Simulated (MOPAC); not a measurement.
Frequency calculation of Si$_{2}$NH$_{4}$O$_{2}$F$_{3}$ (part 1 of 3)

- system: Si$_{2}$NH$_{4}$O$_{2}$F$_{3}$, SMILES O[SiH](O)N[Si](F)(F)F
- method: PM6, closed shell (MOPAC 23.2.5)

The geometry was optimised with PM6.

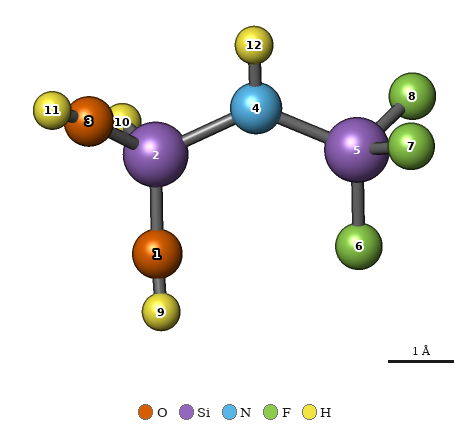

*The structure as given in the input (ball-and-stick view, seen at a tilt; atoms are numbered from 1 in the order of the input).*

Bond lengths as drawn: F–Si 1.57 Å, H–N 1.04 Å, H–O 0.89 to 0.90 Å, H–Si 1.42 Å, N–Si 1.70 to 1.73 Å and O–Si 1.55 to 1.56 Å.

The input (calc.mop)
```
FORCE THERMO(200,600,200) PM6 AUX(PRECISION=6) T=10M THREADS=1

O[SiH](O)N[Si](F)(F)F
O -1.344385 1 -1.413539 1 -0.324417 1
Si 0.148307 1 -1.067951 1 -0.571801 1
O 0.626727 1 -1.179856 1 -2.051071 1
N 0.664896 1 0.439570 1 0.113114 1
Si -0.103244 1 1.448668 1 1.247459 1
F -1.517585 1 0.955608 1 1.703442 1
F -0.295148 1 2.904725 1 0.697604 1
F 0.756480 1 1.648752 1 2.542234 1
H -2.232022 1 -1.517572 1 -0.238983 1
H 0.842872 1 -2.125902 1 0.071067 1
H 0.768777 1 -1.202754 1 -2.934271 1
H 1.583493 1 0.785956 1 -0.238494 1
```

Run on 1 thread of Arm Neoverse V2, 24 GiB of memory available, shared host.

Launched with:
```bash
mopac calc.mop
```

Output
```
MOPAC v23.2.5
PM6 CALCULATION RESULTS

 *  PM6        - The PM6 Hamiltonian to be used
 *  FORCE      - FORCE CALCULATION SPECIFIED
 *  THREADS=1  - MULTI-THREADING NOT USED
 *  AUX        - OUTPUT AUXILIARY INFORMATION
 *  THERMO     - THERMODYNAMIC QUANTITIES TO BE CALCULATED
FORCE THERMO(200,600,200) PM6 AUX(PRECISION=6) T=10M THREADS=1

 O[SiH](O)N[Si](F)(F)F
   ATOM   CHEMICAL          X               Y               Z
  NUMBER   SYMBOL      (ANGSTROMS)     (ANGSTROMS)     (ANGSTROMS)

     1       O         -1.34438500  *  -1.41353900  *  -0.32441700  *
     2      Si          0.14830700  *  -1.06795100  *  -0.57180100  *
     3       O          0.62672700  *  -1.17985600  *  -2.05107100  *
     4       N          0.66489600  *   0.43957000  *   0.11311400  *
     5      Si         -0.10324400  *   1.44866800  *   1.24745900  *
     6       F         -1.51758500  *   0.95560800  *   1.70344200  *
     7       F         -0.29514800  *   2.90472500  *   0.69760400  *
     8       F          0.75648000  *   1.64875200  *   2.54223400  *
     9       H         -2.23202200  *  -1.51757200  *  -0.23898300  *
    10       H          0.84287200  *  -2.12590200  *   0.07106700  *
    11       H          0.76877700  *  -1.20275400  *  -2.93427100  *
    12       H          1.58349300  *   0.78595600  *  -0.23849400  *

          CARTESIAN COORDINATES

    NO.       ATOM           X           Y           Z

     1         O         -1.3444     -1.4135     -0.3244
     2        Si          0.1483     -1.0680     -0.5718
     3         O          0.6267     -1.1799     -2.0511
     4         N          0.6649      0.4396      0.1131
     5        Si         -0.1032      1.4487      1.2475
     6         F         -1.5176      0.9556      1.7034
     7         F         -0.2951      2.9047      0.6976
     8         F          0.7565      1.6488      2.5422
     9         H         -2.2320     -1.5176     -0.2390
    10         H          0.8429     -2.1259      0.0711
    11         H          0.7688     -1.2028     -2.9343
    12         H          1.5835      0.7860     -0.2385

           Empirical Formula: H4 N O2 Si2 F3  =    12 atoms

      MOLECULAR POINT GROUP   :   C1

      RHF CALCULATION, NO. OF DOUBLY OCCUPIED LEVELS = 25

          HEAT OF FORMATION =    -484.123153 KCALS/MOLE

          CARTESIAN COORDINATE DERIVATIVES

   NUMBER  ATOM         X            Y            Z

     1       O     -0.001985     0.000203    -0.000623
     2      Si      0.001618     0.001078     0.000343
     3       O      0.000058     0.000556     0.000190
     4       N      0.000939     0.001182    -0.000130
     5      Si      0.001408     0.000423     0.000165
     6       F     -0.001996     0.000523    -0.000392
     7       F      0.000738    -0.000137     0.001272
     8       F      0.000121    -0.001484    -0.000183
     9       H     -0.000276    -0.000557    -0.000282
    10       H      0.000406     0.000295     0.000080
    11       H     -0.000590    -0.001099    -0.000422
    12       H     -0.000442    -0.000983    -0.000019

 DIPOLE           X         Y         Z       TOTAL
 POINT-CHG.     0.886     3.037    -2.091     3.792
 HYBRID        -0.520     0.375     1.470     1.603
 SUM            0.367     3.412    -0.621     3.487

          GRADIENT NORM =   0.00506

          MOLECULAR WEIGHT =  163.20

          ROTATIONAL CONSTANTS IN CM(-1)

          A =    0.09014400   B =    0.02715939   C =    0.02499142

           PRINCIPAL MOMENTS OF INERTIA IN UNITS OF 10**(-40)*GRAM-CM**2

          A =      310.5337   B =     1030.6843   C =     1120.0944

          ORIENTATION OF MOLECULE IN FORCE CALCULATION

    NO.       ATOM         X         Y         Z

     1          O      -1.4704    1.2473   -1.3789
     2         Si       0.0816    1.2473   -1.3789
     3          O       0.7526    2.6542   -1.3789
     4          N       0.8050    0.2379   -0.1679
     5         Si       0.1101   -0.9648    0.8147
     6          F      -1.4326   -1.1502    0.6225
     7          F       0.3374   -0.6762    2.3393
     8          F       0.7751   -2.3669    0.5969
     9          H      -2.3609    1.2886   -1.2724
    10          H       0.4116    0.7343   -2.6607
    11          H       1.0249    3.5031   -1.3015
    12          H       1.8217    0.4075   -0.0096

    FIRST DERIVATIVES WILL BE USED IN THE CALCULATION OF SECOND DERIVATIVES

          ESTIMATED TIME TO COMPLETE CALCULATION =        1.12 SECONDS

    FOR POINT-GROUP C1   THERE ARE   1 UNIQUE SYMMETRY FUNCTIONS.

 STEP:   1 TIME =     0.01 SECS, INTEGRAL =      0.01 TIME LEFT:    599.98
 STEP:   2 TIME =     0.01 SECS, INTEGRAL =      0.02 TIME LEFT:    599.97
 STEP:   3 TIME =     0.02 SECS, INTEGRAL =      0.03 TIME LEFT:    599.95
 STEP:   4 TIME =     0.01 SECS, INTEGRAL =      0.04 TIME LEFT:    599.95
 STEP:   5 TIME =     0.01 SECS, INTEGRAL =      0.05 TIME LEFT:    599.94
 STEP:   6 TIME =     0.02 SECS, INTEGRAL =      0.06 TIME LEFT:    599.92
 STEP:   7 TIME =     0.01 SECS, INTEGRAL =      0.07 TIME LEFT:    599.91
 STEP:   8 TIME =     0.01 SECS, INTEGRAL =      0.08 TIME LEFT:    599.91
 STEP:   9 TIME =     0.02 SECS, INTEGRAL =      0.09 TIME LEFT:    599.89
 STEP:  10 TIME =     0.01 SECS, INTEGRAL =      0.10 TIME LEFT:    599.88
 STEP:  11 TIME =     0.01 SECS, INTEGRAL =      0.11 TIME LEFT:    599.88
 STEP:  12 TIME =     0.01 SECS, INTEGRAL =      0.12 TIME LEFT:    599.87
 STEP:  13 TIME =     0.02 SECS, INTEGRAL =      0.13 TIME LEFT:    599.85
 STEP:  14 TIME =     0.01 SECS, INTEGRAL =      0.14 TIME LEFT:    599.84
 STEP:  15 TIME =     0.01 SECS, INTEGRAL =      0.15 TIME LEFT:    599.84
 STEP:  16 TIME =     0.02 SECS, INTEGRAL =      0.16 TIME LEFT:    599.82
 STEP:  17 TIME =     0.01 SECS, INTEGRAL =      0.17 TIME LEFT:    599.81
 STEP:  18 TIME =     0.01 SECS, INTEGRAL =      0.18 TIME LEFT:    599.80
 STEP:  19 TIME =     0.02 SECS, INTEGRAL =      0.20 TIME LEFT:    599.79
 STEP:  20 TIME =     0.01 SECS, INTEGRAL =      0.20 TIME LEFT:    599.78
 STEP:  21 TIME =     0.01 SECS, INTEGRAL =      0.21 TIME LEFT:    599.77
 STEP:  22 TIME =     0.01 SECS, INTEGRAL =      0.22 TIME LEFT:    599.77
 STEP:  23 TIME =     0.02 SECS, INTEGRAL =      0.23 TIME LEFT:    599.75
 STEP:  24 TIME =     0.01 SECS, INTEGRAL =      0.24 TIME LEFT:    599.74
 STEP:  25 TIME =     0.01 SECS, INTEGRAL =      0.25 TIME LEFT:    599.73
 STEP:  26 TIME =     0.01 SECS, INTEGRAL =      0.26 TIME LEFT:    599.73
 STEP:  27 TIME =     0.02 SECS, INTEGRAL =      0.27 TIME LEFT:    599.71
 STEP:  28 TIME =     0.01 SECS, INTEGRAL =      0.28 TIME LEFT:    599.70
 STEP:  29 TIME =     0.01 SECS, INTEGRAL =      0.29 TIME LEFT:    599.70
 STEP:  30 TIME =     0.01 SECS, INTEGRAL =      0.30 TIME LEFT:    599.69
 STEP:  31 TIME =     0.01 SECS, INTEGRAL =      0.30 TIME LEFT:    599.68
 STEP:  32 TIME =     0.02 SECS, INTEGRAL =      0.32 TIME LEFT:    599.66
 STEP:  33 TIME =     0.01 SECS, INTEGRAL =      0.33 TIME LEFT:    599.66
 STEP:  34 TIME =     0.01 SECS, INTEGRAL =      0.34 TIME LEFT:    599.65
 STEP:  35 TIME =     0.01 SECS, INTEGRAL =      0.34 TIME LEFT:    599.64
 STEP:  36 TIME =     0.01 SECS, INTEGRAL =      0.35 TIME LEFT:    599.63

(To convert to Hartree/Bohr^2, multiply by (10^(-21) x N x a0^2)/(4.184 x 627.51) =  0.0642)

           FORCE MATRIX IN MILLIDYNES/ANGSTROM

                  O  1      Si  2       O  3       N  4      Si  5       F  6
 ------------------------------------------------------------------------------
     O    1   5.900568
    Si    2   3.341839  11.293543
     O    3   0.270208   3.285165   5.902991
     N    4   0.307825   3.598243   0.328956   9.172124
    Si    5   0.206355   0.925391   0.100635   4.005262  11.295842
     F    6   0.105882   0.153133   0.025920   0.353365   3.540367   3.458592
     F    7   0.020656   0.074490   0.017578   0.346910   3.495547   0.210474
     F    8   0.023331   0.078259   0.013945   0.337573   3.496575   0.211125
     H    9   2.556737   0.808725   0.041596   0.066317   0.090329   0.038850
     H   10   0.170310   2.849501   0.168885   0.190807   0.026010   0.008868
     H   11   0.045879   0.809041   2.571120   0.064893   0.051286   0.006315
     H   12   0.037888   0.555137   0.079176   3.498144   0.601560   0.044061

                  F  7       F  8       H  9       H 10       H 11       H 12
 ------------------------------------------------------------------------------
     F    7   3.531379
     F    8   0.222307   3.521773
     H    9   0.011348   0.010178   3.306839
     H   10   0.005936   0.005301   0.058255   2.855341
     H   11   0.010302   0.008438   0.022244   0.059191   3.307161
     H   12   0.055997   0.049984   0.009710   0.025527   0.019669   4.133970

          HEAT OF FORMATION =    -484.123153 KCALS/MOLE

          ZERO POINT ENERGY      33.263 KCAL/MOL

           NORMAL COORDINATE ANALYSIS (Total motion = 1 Angstrom)

   Root No.       1         2         3         4         5         6         7         8

                 1 A       2 A       3 A       4 A       5 A       6 A       7 A       8 A

                  10.3      40.1      94.5     196.7     198.8     214.0     235.2     264.7

           1   -0.0204    0.0043    0.0060   -0.0556    0.0410    0.0243    0.0150    0.0051
           2    0.0769   -0.0250   -0.0865    0.0764    0.0328   -0.0005   -0.0841    0.0014
           3    0.0903   -0.0191    0.1071   -0.0784    0.0042    0.0188    0.0585    0.0229
           4   -0.0203    0.0045    0.0076   -0.0533    0.0372    0.0224    0.0148    0.0062
           5    0.0054    0.0093   -0.0287   -0.0179    0.0509    0.0173    0.0124   -0.0039
           6    0.0050   -0.0084    0.0294   -0.0048    0.0046   -0.0242   -0.0078   -0.0534
           7    0.0441   -0.0283   -0.0526   -0.0046   -0.0793   -0.0303    0.0487   -0.0062
           8   -0.0253    0.0251   -0.0021   -0.0425    0.1087    0.0440   -0.0022    0.0054
           9   -0.0280    0.1014   -0.0240    0.0355   -0.1108   -0.0359    0.0098    0.0159
          10    0.0004    0.0165    0.0877   -0.0121    0.0005    0.0078   -0.0257    0.0087
          11   -0.0297   -0.0694    0.0038   -0.0002    0.0114   -0.0428    0.0082   -0.0358
          12   -0.0367   -0.0809    0.0097   -0.0008    0.0063   -0.0586    0.0007   -0.0707
          13    0.0021    0.0036    0.0190    0.0270    0.0027   -0.0030   -0.0834    0.0060
          14   -0.0123   -0.0075    0.0207   -0.0034   -0.0187   -0.0181    0.0272    0.0559
          15   -0.0141   -0.0157   -0.0182    0.0126   -0.0008   -0.0229   -0.0228    0.0462
          16    0.0132   -0.0022    0.0164    0.0280    0.0139   -0.0324   -0.1019    0.0361
          17   -0.0608    0.0133    0.0960    0.1112   -0.0635    0.0819   -0.0196   -0.0507
          18   -0.0535    0.0079   -0.0872   -0.0999   -0.0201    0.1072   -0.0480   -0.0263
          19   -0.0556    0.0199   -0.0390    0.0468    0.0451   -0.1011    0.1177   -0.0113
          20    0.0490    0.0676    0.0040   -0.0960   -0.0481   -0.1007   -0.0547   -0.0625
          21   -0.0165   -0.0319   -0.0072    0.0280   -0.0030   -0.0056   -0.0443    0.0871
          22    0.0506   -0.0228   -0.0407    0.0292   -0.0836    0.1036    0.0469   -0.0494
          23    0.0000   -0.0302   -0.0087   -0.0174   -0.0728    0.0165    0.0911    0.0611
          24    0.0578    0.0520   -0.0060    0.1018    0.1111    0.0332    0.0722   -0.0238
          25   -0.0128    0.0026    0.0094   -0.0573    0.0392    0.0268    0.0158    0.0110
          26    0.1170   -0.0521   -0.1225    0.1253    0.0234   -0.0104   -0.1420   -0.0038
          27    0.1370   -0.0223    0.1528   -0.1120   -0.0120    0.0457    0.0950    0.0678
          28   -0.1140    0.0285   -0.0353   -0.0460    0.0510    0.0081    0.0070   -0.0200
          29   -0.0069    0.1124   -0.0335   -0.0218    0.0272    0.0489    0.0241    0.0549
          30   -0.0142   -0.0435    0.0202   -0.0010    0.0178   -0.0407   -0.0146   -0.0837
          31    0.0869   -0.0472   -0.0823    0.0160   -0.1431   -0.0572    0.0771   -0.0142
          32   -0.0378    0.0246    0.0101   -0.0504    0.1348    0.0517   -0.0125    0.0011
          33   -0.0419    0.1745   -0.0507    0.0461   -0.1719   -0.0260    0.0298    0.0828
          34    0.0121    0.0381    0.0818   -0.0173    0.0047    0.0313   -0.0225    0.0446
          35   -0.0631   -0.1299    0.0040    0.0466   -0.0141   -0.1195   -0.0329   -0.1290
          36   -0.0766   -0.1482    0.0059   -0.0228    0.0102   -0.1231    0.0250   -0.1973

   Root No.       9        10        11        12        13        14        15        16

                 9 A      10 A      11 A      12 A      13 A      14 A      15 A      16 A

                 279.2     309.1     340.3     527.0     588.3     593.1     611.4     632.5

           1   -0.0376   -0.0039   -0.0178   -0.0066   -0.0558    0.0057    0.0022   -0.0413
           2   -0.0804   -0.0350    0.0087    0.0023    0.0064   -0.0277    0.0122   -0.0451
           3   -0.0009   -0.0202   -0.0506   -0.0038   -0.0271    0.0051    0.0272   -0.0059
           4   -0.0349   -0.0092   -0.0158   -0.0053   -0.0042    0.0045   -0.0080    0.0057
           5    0.0547    0.0407   -0.0020    0.0105    0.0010    0.0108   -0.0073   -0.0101
           6   -0.0081    0.0430    0.0763    0.0067   -0.0190   -0.0007    0.0073    0.0041
           7    0.0909    0.0247   -0.0007    0.0091    0.0252   -0.0436    0.0164    0.0439
           8    0.0011    0.0261   -0.0231    0.0104    0.0295    0.0060    0.0034    0.0378
           9    0.0004   -0.0493   -0.0163    0.0065   -0.0190   -0.0151   -0.0422   -0.0053
          10   -0.0178   -0.0402    0.0864    0.0361    0.0985    0.0133   -0.0005   -0.0032
          11    0.0474   -0.0573   -0.0191   -0.0629    0.0249   -0.0023   -0.0134   -0.0187
          12   -0.0141   -0.0173   -0.0166   -0.0679    0.0187   -0.0058   -0.0064    0.0019
          13    0.0306   -0.0091   -0.0013   -0.0026    0.0095   -0.0038   -0.0015   -0.0090
          14    0.0102   -0.0292    0.0338    0.0004    0.0029   -0.0010   -0.0015   -0.0073
          15   -0.0184    0.0395   -0.0240    0.0077   -0.0012   -0.0002    0.0018    0.0028
          16    0.0398   -0.0087   -0.0036   -0.0123   -0.0836   -0.0030    0.0088    0.0236
          17   -0.0049    0.0288   -0.0334   -0.0022   -0.0170   -0.0002    0.0019    0.0044
          18    0.0250   -0.0420    0.0237   -0.0013   -0.0044   -0.0005    0.0010    0.0009
          19   -0.0326    0.0148   -0.0057    0.0022    0.0074    0.0015   -0.0010   -0.0004
          20   -0.0276    0.0261   -0.0232   -0.0010    0.0099    0.0013   -0.0014   -0.0013
          21   -0.0079    0.0449   -0.0256    0.0220    0.0512    0.0093   -0.0070   -0.0118
          22   -0.0359    0.0296   -0.0190    0.0018    0.0226    0.0029   -0.0032   -0.0057
          23   -0.0294   -0.0098    0.0435    0.0054   -0.0492   -0.0050    0.0088    0.0165
          24    0.0341   -0.0383    0.0096   -0.0041   -0.0074   -0.0011    0.0006    0.0010
          25   -0.0419   -0.0149   -0.0311   -0.0111   -0.0318    0.0104   -0.0329   -0.0089
          26   -0.1660   -0.0961    0.0209   -0.0554   -0.0289    0.2808   -0.1091    0.4346
          27    0.0125   -0.0784   -0.1629   -0.0157    0.1696   -0.0845   -0.2795    0.0512
          28   -0.0452    0.0087   -0.0145   -0.0447   -0.0444   -0.0383    0.0604    0.0038
          29    0.0651    0.0425   -0.0276    0.0206    0.0454    0.0237    0.0426   -0.0570
          30   -0.0148    0.0469    0.0867   -0.0067   -0.0472   -0.0163    0.0050    0.0216
          31    0.1726    0.0616    0.0324   -0.0077   -0.0476    0.4052   -0.1148   -0.2196
          32   -0.0247    0.0203   -0.0231    0.0303    0.0325   -0.1586    0.0155    0.1166
          33    0.0060   -0.1000   -0.1084   -0.1806    0.2002    0.1576    0.3839    0.0408
          34   -0.0224    0.0090    0.1156   -0.1035    0.1013   -0.0062   -0.0236   -0.0091
          35    0.0834   -0.1993   -0.1152    0.3324   -0.0125    0.0316    0.0586   -0.0057
          36   -0.0261   -0.1564   -0.1299    0.3896   -0.0300    0.0644    0.0663    0.0315

   Root No.      17        18        19        20        21        22        23        24

                17 A      18 A      19 A      20 A      21 A      22 A      23 A      24 A

                 645.3     723.0     752.6     772.5     777.5     789.9     914.7     956.5
```

Time and hardware: the MOPAC run behind this (12 atoms in its input) took 0.38 s (wall time) on one thread of Arm Neoverse V2. The machine was shared with other jobs.
